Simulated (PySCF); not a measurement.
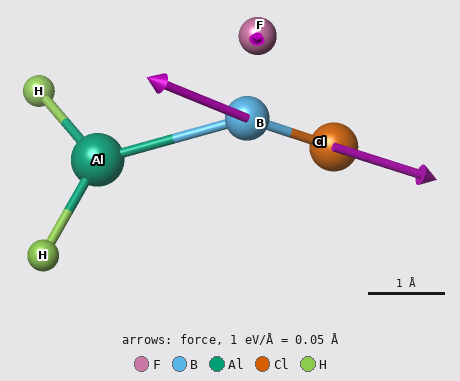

Starting geometry of AlBH₂ClF with the computed forces as purple arrows. Style: ball-and-stick. Shown from a free direction.

Computed with RKS PBE-D4/def2-SVP, density fitting in PySCF. 

> What follows when this structure is relaxed?

It isn't relaxed: the largest force vector, on the B atom, is 32.44 eV/Å. The final displacements follow the starting forces only in part (cosine between the two patterns 0.79). The largest move after the best rigid fit is that of the B atom, 0.32 Å. By element the largest moves are B 0.32 Å, Cl 0.20 Å, F 0.17 Å, Al 0.13 Å, H 0.06 Å. Some distances before and after: B–Cl 1.319 → 1.789 Å, B–F 1.773 → 1.330 Å, Al–H 1.588 → 1.604 Å, Al–B 2.142 → 2.137 Å. New bonds form, among them: B–F (1.77 → 1.33 Å). Among the angles between lasting bonds that change: Al–B–Cl 127.2° → 114.6°. The energy falls by 6.131 eV in 9 geometry steps. Cost: 23 s on 2 threads of AMD EPYC 9B45, with other jobs on the host.
